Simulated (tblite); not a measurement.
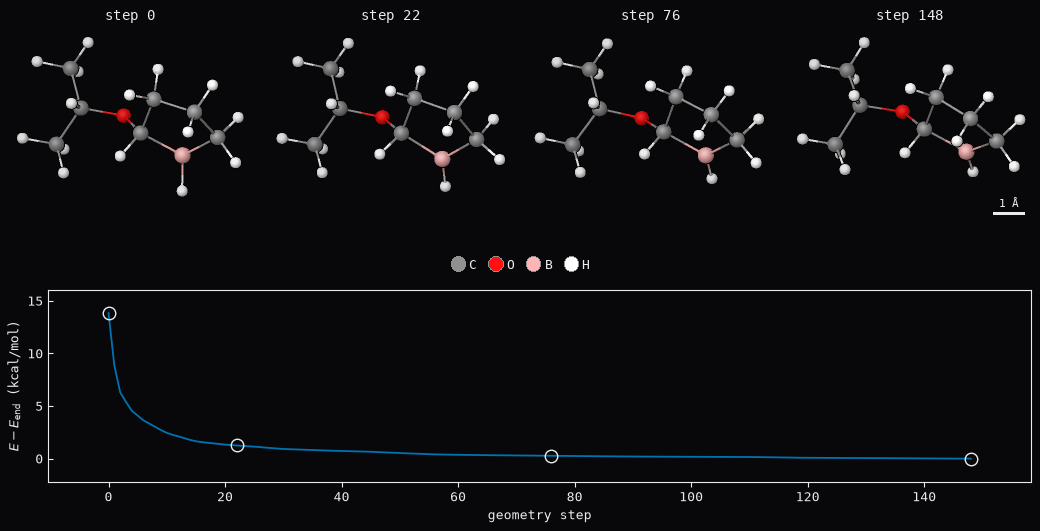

Frames of a relaxation of C7H15BO, marked on the history of the run. The picture is a ball-and-stick view, seen at a tilt.

Theory: GFN2-xTB geometry optimisation, gas phase in tblite 0.8.0. 

Describe the path.

Answer. An H atom moves most after the best rigid fit: 1.08 Å. By element the largest moves are H 1.08 Å, C 0.28 Å, B 0.20 Å, O 0.13 Å. Near-neighbour distances that change, for instance: C–H 1.126 → 1.087 Å, C–H 1.135 → 1.101 Å, B–H 1.184 → 1.164 Å, C–O 1.430 → 1.415 Å. Among the angles between lasting bonds that change: C–B–H 118.9° → 127.7°, O–C–B 108.5° → 116.2°, C–B–H 118.9° → 126.2°. After 148 geometry steps the energy has fallen by 13.8 kcal/mol. From step 0 to 22: an H atom moves most (0.44 Å), energy −12.6 kcal/mol. From step 22 to 76: an H atom moves most (0.41 Å), energy −0.99 kcal/mol. From step 76 to 148: an H atom moves most (0.35 Å), energy −0.27 kcal/mol.

Timing: the GFN2-xTB geometry optimisation behind this (24 atoms in its input) needed 2 s of wall time on one thread of Arm Neoverse N1, with a peak memory of 0.18 GiB. The host was shared with other jobs, which can slow a run.
